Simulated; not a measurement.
## Frequency calculation, with input and output: C₂H₇NSi

The run: frequency calculation of C₂H₇NSi, SMILES C=N[SiH2]C. Method and program: HF/6-31G*, RHF.

The geometry was optimised with HF/6-31G*.

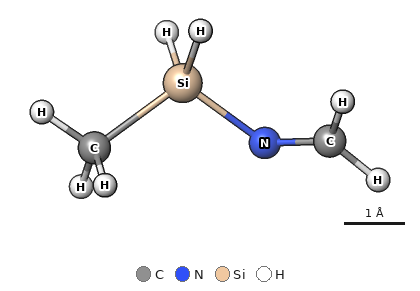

*The input geometry (ball-and-stick view, seen on its broad side).*

Input file:
```yaml
crystal:
  periodic: [false, false, false]
  atoms:
    - symbol: C
      position_ang: [-0.771964, 2.037881, 0.398169]
    - symbol: "N"
      position_ang: [-0.749550, 1.019106, -0.322495]
    - symbol: Si
      position_ang: [-0.384260, -0.595354, 0.244849]
    - symbol: C
      position_ang: [1.075097, -1.282955, -0.717883]
    - symbol: H
      position_ang: [-1.006142, 3.008929, -0.023321]
    - symbol: H
      position_ang: [-0.567039, 2.039851, 1.467927]
    - symbol: H
      position_ang: [-0.080010, -0.576857, 1.698152]
    - symbol: H
      position_ang: [-1.582280, -1.428345, 0.029553]
    - symbol: H
      position_ang: [0.865491, -1.292335, -1.783178]
    - symbol: H
      position_ang: [1.297468, -2.301483, -0.410621]
    - symbol: H
      position_ang: [1.968590, -0.685538, -0.560652]
basis:
  gaussian:
    orbitals: "6-31G*"
hamiltonian:
  xc: hf
phonons:
  temperatures: {t_min: 298.15, t_max: 298.15, t_step: 1}
```

Machine: 1 thread of Arm Neoverse V2, 24 GiB of memory available, shared host.

Launched with:
```bash
dft run in.yaml --threads 1 --pin off --max-ram 3480MiB --events-out events.jsonl --progress --plain --runs-dir runs
```

What the program printed:
```
Functional definition: HF
  name "HF"
  exchange = exact_x
  correlation = 0
900 factors; integrals over basis functions are off by at most 6.1e-4 eV
mean field evaluation 1: about -11512.2313 eV, gradient 3.4e1 eV
mean field evaluation 2: about -11512.3026 eV, gradient 3.4e1 eV
mean field evaluation 4: about -11515.0934 eV, gradient 4.0e0 eV
mean field evaluation 8: about -11515.1498 eV, gradient 6.7e-4 eV
mean field -11515.14977226 eV, -423.1739488818 hartree, gradient 1.8e-5 eV, S^2 0.000000; 0 other end points of the search recorded, 0 dependent functions left out
the calculation of the forces begins
reference -11515.14977226 eV, -423.1739488818 hartree; 20, 20 occupied and 58, 58 virtual orbitals, 900 factors
these checks for a lower state are left out or cut short: stability, starts, cluster_reference, orbital_swaps, neighbouring_geometries, increment
900 factors; integrals over basis functions are off by at most 6.1e-4 eV
mean field evaluation 16: about -11515.1497 eV, gradient 1.2e-6 eV
mean field -11515.14970558 eV, -423.1739464312 hartree, gradient 1.3e-6 eV, S^2 0.000000; 0 other end points of the search recorded, 0 dependent functions left out
[... from here on the field's lines of each further geometry are left out, up to the last ...]
the calculation of the forces begins
reference -11515.14975577 eV, -423.1739482757 hartree; 20, 20 occupied and 58, 58 virtual orbitals, 900 factors
these checks for a lower state are left out or cut short: stability, starts, cluster_reference, orbital_swaps, neighbouring_geometries, increment
900 factors; integrals over basis functions are off by at most 6.1e-4 eV
mean field -11515.14975374 eV, -423.1739482010 hartree, gradient 2.7e-6 eV, S^2 0.000000; 0 other end points of the search recorded, 0 dependent functions left out
the calculation of the forces begins
reference -11515.14975374 eV, -423.1739482010 hartree; 20, 20 occupied and 58, 58 virtual orbitals, 900 factors
Total energy: -11515.14977226 eV, -423.1739488818 hartree
Atom 0 at    -0.771964     2.037881     0.398169 Å, force    -0.000490     0.000960    -0.000573 eV/Å
Atom 1 at    -0.749550     1.019106    -0.322495 Å, force     0.000246     0.000099     0.000662 eV/Å
Atom 2 at    -0.384260    -0.595354     0.244849 Å, force     0.000373    -0.000441    -0.000256 eV/Å
Atom 3 at     1.075097    -1.282955    -0.717883 Å, force     0.000060     0.000120    -0.000237 eV/Å
Atom 4 at    -1.006142     3.008929    -0.023321 Å, force     0.000104    -0.000511     0.000069 eV/Å
Atom 5 at    -0.567039     2.039851     1.467927 Å, force    -0.000011    -0.000341     0.000085 eV/Å
Atom 6 at    -0.080010    -0.576857     1.698152 Å, force    -0.000197     0.000079    -0.000204 eV/Å
Atom 7 at    -1.582280    -1.428345     0.029553 Å, force     0.000307     0.000212     0.000137 eV/Å
Atom 8 at     0.865491    -1.292335    -1.783178 Å, force    -0.000424    -0.000230     0.000018 eV/Å
Atom 9 at     1.297468    -2.301483    -0.410621 Å, force    -0.000086     0.000254    -0.000116 eV/Å
Atom 10 at     1.968590    -0.685538    -0.560652 Å, force     0.000117    -0.000201     0.000416 eV/Å
Dipole moment:     0.138298     0.110609     0.241105 e Å
Vibrations: 106.67 151.87 223.45 300.99 553.89 575.13 691.99 773.60 807.60 849.71 970.54 1020.48 1058.58 1250.42 1337.68 1454.97 1601.00 1605.15 1667.33 1916.76 2322.80 2383.21 3190.97 3194.78 3262.65 3272.12 3283.13 cm⁻¹, zero-point energy 2.468988 eV
```

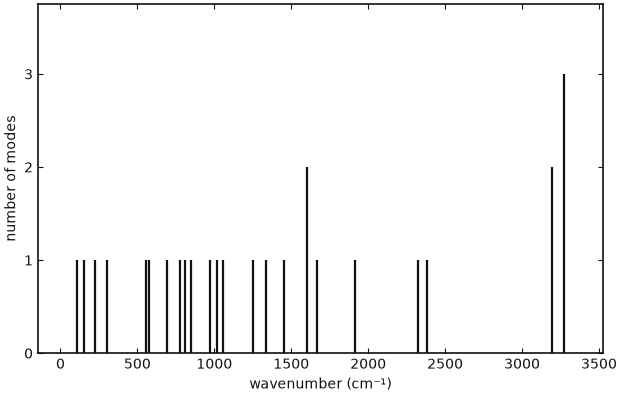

*Harmonic vibrational wavenumbers from the force constants; neighbouring modes closer than 14 cm⁻¹ are counted in one stick.*

27 modes from 107 to 3283 cm⁻¹, none imaginary.

Results in brief:

| quantity | value |
| --- | --- |
| outcome | converged |
| total energy | −423.173949 hartree |
| basis functions | 78 |
| largest force | 0.001 eV/Å |
| zero-point energy | 0.090734 hartree |
| dipole moment | 1.44 D |
| wavenumbers, lowest and highest | 107 and 3283 cm⁻¹ |
| wall time | 68 s |
| peak memory | 0.13 GiB |
